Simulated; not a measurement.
**Single-point calculation of Al**

System: Al (P4₃, 8 atoms in the cell).
Method: DFT PBE, scalar-relativistic, plane waves, PAW, no spin polarisation.

The structure was made by a generator, so it may or may not be a known phase. Figures and captions count atoms from 1; the log counts them from 0 in places.

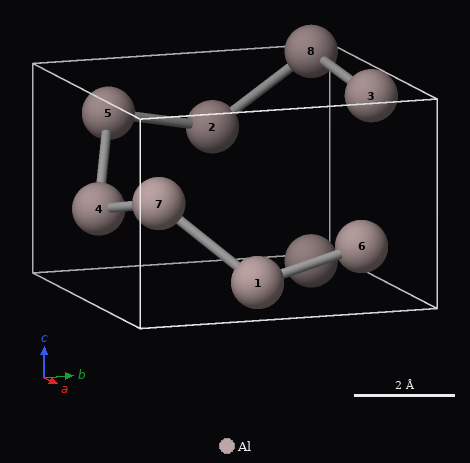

Fig. 1: The structure (ball-and-stick view of the cell of the calculation, seen slightly off an axis; atoms are numbered from 1 in the order of the input).

### Results in brief

- outcome: converged
- space group (tolerance 0.01 Å): P4₃ (78)
- electrons treated: 24
- free energy: −4294.4769 eV
- Fermi energy: 4.883 eV
- gap on the k-point mesh: none (metallic)
- pressure: 12.07 GPa
- largest force (length of the vector): 1.108 eV/Å
- hardware: 1 thread of Arm Neoverse V1, 24 GiB of memory available, shared host
- wall time: 6.4 s
- peak memory: 0.32 GiB

### Notes

The cell is under a pressure of 12.1 GPa at this level, so it is not at its equilibrium volume.

### The input
```yaml
crystal:
  lattice:
    - [6.32778068, 0.0, 0.0]
    - [0.0, 6.32778068, 0.0]
    - [0.0, 0.0, 4.27333037]
  atoms:
    - { symbol: Al, position: [0.93041244, 0.42062468, 0.16107471] }
    - { symbol: Al, position: [0.06958756, 0.57937532, 0.66107471] }
    - { symbol: Al, position: [0.57937532, 0.93041244, 0.91107471] }
    - { symbol: Al, position: [0.42062468, 0.06958756, 0.41107471] }
    - { symbol: Al, position: [0.13688511, 0.20499384, 0.77950188] }
    - { symbol: Al, position: [0.86311489, 0.79500616, 0.27950188] }
    - { symbol: Al, position: [0.79500616, 0.13688511, 0.52950188] }
    - { symbol: Al, position: [0.20499384, 0.86311489, 0.02950188] }
basis:
  ecutwfc: 420
kpoints:
  mp_grid: { grid: [4, 4, 4] }
hamiltonian:
  xc: pbe
scf:
  occupations: { method: gaussian, width: 0.1 }
  lower_state_search: "off"
output:
  forces: true
  stress: true
  eigenvalues: true
```

Command:
```bash
dft run input.yaml --threads 1 --pin off --max-ram 2560MiB --backend cpu --events-out ev --progress --plain --runs-dir out
```

### The program's output
```
Engine: dft, aarch64-unknown-linux-gnu
Pseudopotentials: kind: paw
Pseudopotential: Al, paw, valence charge 3, recommended cutoff 420 eV (normal), Al.paw
Functional definition: PBE
  parameter kappa = 0.804
  parameter beta = 0.06672455060314922
  exchange = pbe_x(kappa = kappa, mu = beta*pi^2/3)
  correlation = pbe_c(beta = beta)
Crystal: 8 atoms, lattice volume = 171.108 Å³
Basis set: ecut = 420 eV, 3347 PW (Γ), exchange–correlation on 90×90×60 points (8 copies of the dense FFT grid, shifted against one another)
Bands: 20, of which v1, the nominal top of the filled ones, is band 12 counted from 1 (11 counted from 0)
Symmetry: 4 space group operations
Space group: P43 (ITA 78), of the structure as read, at distance tolerance 5.6e-5 Å
k-points: 18 of 64 (time reversal used)
Non-local potential: Al, projectors of the file, l = 0: 2, l = 1: 2, l = 2: 1
PAW form: soft (Blöchl's): semilocal exchange-correlation on the pseudo side does not see the compensation charge
PAW one-centre angular grid: Al, 110 points (default); XC on 64 Gauss nodes
Initial density: superposition of atomic densities (neutral atoms: chi_scale 0, normalization atom), corrected by the library's trained network
Initial wavefunctions: pseudopotential atomic-orbital guess
Functional: x = pbe(κ = 0.804, μ = 0.2195149727645171), c = pbe(β = 0.06672455060314922)
SCF iter   1: F=—  HF=-4294.475123 eV  |F-HF|=—  |Δ(HF+E_count)|=         —  Δρ=2.04e-3  dr2=1.35e-2  ethr=1.77e-3  ⟨swp⟩=7.8  Hψ=2432  notcnv=0
preconditioner: auto → Resta (q_TF=auto, 1.967 Å⁻¹)  ε∞=6.1  [insulator: Δε(μ)=0.129 eV  Ē_g=6.172 eV  σ=0.100 eV  W_gap=0.54  n_scr=18 (ndim 8)  ℏωp=13.9 eV  f_vac=0.001  D(μ)=4.95/eV (n_scr^D=38)  ε∞_Penn≈6.1]
SCF iter   2: F=—  HF=-4294.476100 eV  |F-HF|=—  |Δ(HF+E_count)|=   9.76e-4  Δρ=1.12e-3  dr2=2.57e-3  ethr=5.64e-5  ⟨swp⟩=2.3  Hψ=671  notcnv=0
SCF iter   3: F=—  HF=-4294.476702 eV  |F-HF|=—  |Δ(HF+E_count)|=   6.02e-4  Δρ=3.04e-4  dr2=2.01e-4  ethr=1.07e-5  ⟨swp⟩=2.3  Hψ=529  notcnv=0
SCF iter   4: F=—  HF=-4294.476825 eV  |F-HF|=—  |Δ(HF+E_count)|=   1.23e-4  Δρ=6.49e-5  dr2=1.31e-5  ethr=8.37e-7  ⟨swp⟩=2.6  Hψ=529  notcnv=0
SCF iter   5: F=—  HF=-4294.476947 eV  |F-HF|=—  |Δ(HF+E_count)|=   1.22e-4  Δρ=1.36e-5  dr2=7.09e-7  ethr=5.45e-8  ⟨swp⟩=2.1  Hψ=529  notcnv=0
SCF iter   6: F=-4294.476948 eV  HF=-4294.476948 eV  |F-HF|=4.52e-8  |Δ(HF+E_count)|=   9.96e-7  Δρ=3.51e-6  dr2=3.73e-8  ethr=4.17e-10  ⟨swp⟩=10.4  Hψ=1945  notcnv=0
SCF 1 converged in 6 iterations: F = -4294.476948 eV  dr2 = 3.73e-8
  greatest PAW one-centre occupation: 0.492 electrons in one spin orbital (limit 2), on the Al atom at site 7 (counted from 0), in its partial waves of l = 0
```

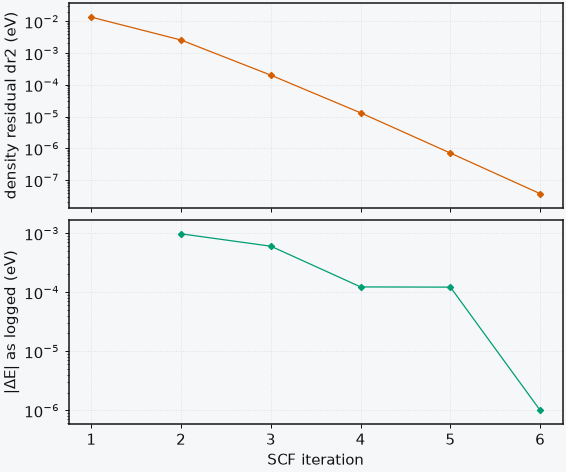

Fig. 2: Convergence of the self-consistent field: density residual dr2 and size of the energy change against the SCF iteration. The residual falls at every step.

```
SCF converged after 6 iterations
Free energy (F): -4294.476948 eV
Harris-Foulkes:  -4294.476948 eV  (|F-HF|=4.52e-8)
Internal energy: -4294.452226 eV  (E = F + TS)
E sigma→0 (E₀):  -4294.464587 eV
Entropy (-TS):   -0.024722 eV (-3.090 meV/atom)
Fermi energy:    4.883212 eV
--- Per-component energies (eV) ---
  E_band       = 22.461077
  E_kinetic    = 183.423732
  E_local      = -103.697933  (includes V_loc(G=0)·N_el)
  E_nonlocal   = 91.948945
  E_hartree    = 55.650470
  E_xc         = -315.602341
  E_vxc        = -228.123746  (∫ρ·V_xc dr)
  E_paw        = -3742.165032  (= ΣΔE_a)
  E_vpaw       = -32.391326  (= ΣTr[D̂ρ^β])
  E_aug_tail   = -0.000018  (compensation charges beyond the density's cutoff)
  E_ewald      = -464.010050
  E_smearing   = -0.024722  (= −TS)
  E_closure    = 0.000000  (closes the sum)
  Σ components = -4294.476948   (vs F -4294.476948, Δ=0.00e0)
--- Forces (eV/Å), atoms counted from 1 ---
  atom   1  Al    -0.68759369    -0.85358624     0.15884599
  atom   2  Al     0.68759369     0.85358624     0.15884599
  atom   3  Al     0.85358624    -0.68759369     0.15884599
  atom   4  Al    -0.85358624     0.68759369     0.15884599
  atom   5  Al     0.80933706     0.20255865    -0.15884466
  atom   6  Al    -0.80933706    -0.20255865    -0.15884466
  atom   7  Al    -0.20255865     0.80933706    -0.15884466
  atom   8  Al     0.20255865    -0.80933706    -0.15884466
  max |Σ_I F_I| component: 5.34e-6 eV/Å
--- Stress (GPa, compression-positive) ---
       12.241432       0.000000       0.000000
       -0.000000      12.241432       0.000000
        0.000000       0.000000      11.714777
  P = ⅓ Tr σ = 12.0659 GPa (120.659 kbar)
--- Band table (eV; the first three rows and the last of 18) ---
  k-point 0: bands = ["-5.0687", "-2.7084", "-1.2843", "-1.2843", "0.2732", "2.3058", "2.3058", "2.8600", "3.2366", "3.2366", "4.8514", "5.3827", "5.3827", "5.9055", "6.2002", "7.2993", "7.4613", "7.4764", "7.4764", "8.4999"]
  k-point 1: bands = ["-4.5819", "-2.2338", "-1.3600", "-0.7890", "0.0702", "0.7276", "1.4490", "2.6643", "3.1406", "3.2659", "3.7083", "4.0285", "4.7490", "5.7788", "6.6099", "7.1962", "7.6894", "7.9838", "8.7085", "9.1512"]
  k-point 2: bands = ["-3.1620", "-3.1620", "-0.8774", "-0.8774", "0.7739", "0.7739", "0.8888", "0.8888", "2.0937", "2.0937", "4.8156", "4.8156", "5.0056", "5.0056", "5.2171", "5.2171", "7.6136", "7.6136", "10.1263", "10.1263"]
  k-point 17: bands = ["-2.2262", "-2.2262", "-1.9130", "-1.9130", "-1.1187", "-1.1187", "2.1362", "2.1362", "3.8764", "3.8764", "4.8730", "4.8730", "5.5044", "5.5044", "6.3394", "6.3394", "6.7562", "6.7562", "8.3746", "8.3746"]
```

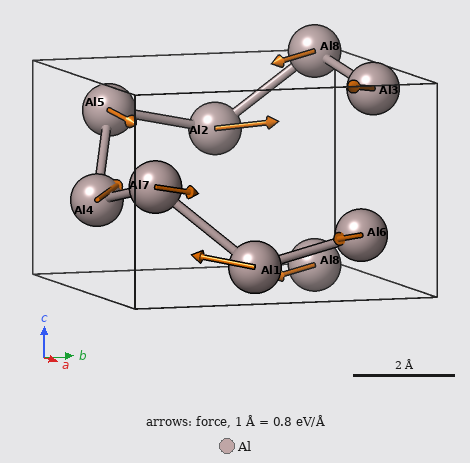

Fig. 3: Forces on the atoms as orange arrows (ball-and-stick view of the cell of the calculation, seen slightly off an axis; atoms are numbered from 1 in the order of the input). The largest act on Al1, Al2, Al3, Al4 (1.11 eV/Å); Al5, Al6, Al7, Al8 (0.85 eV/Å). The geometry is not a stationary point of this energy.

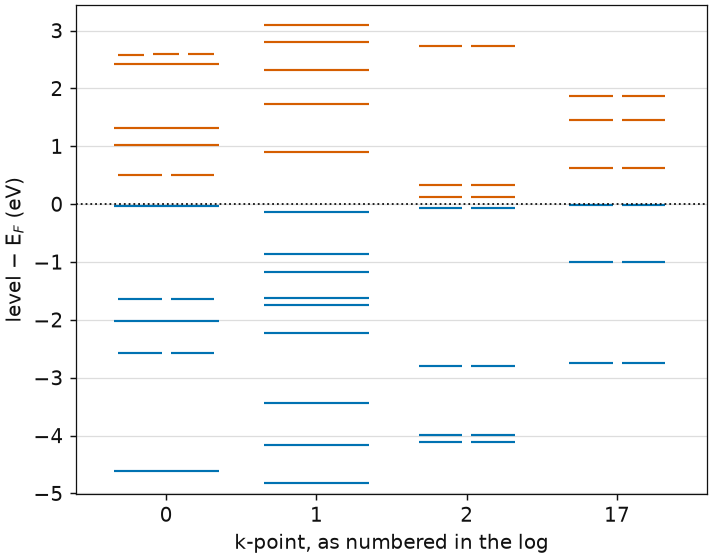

Fig. 4: Kohn–Sham levels near the Fermi level (dotted) at the few k-points that the log prints; levels within 0.02 eV of each other stand side by side. The system is metallic on the full mesh.
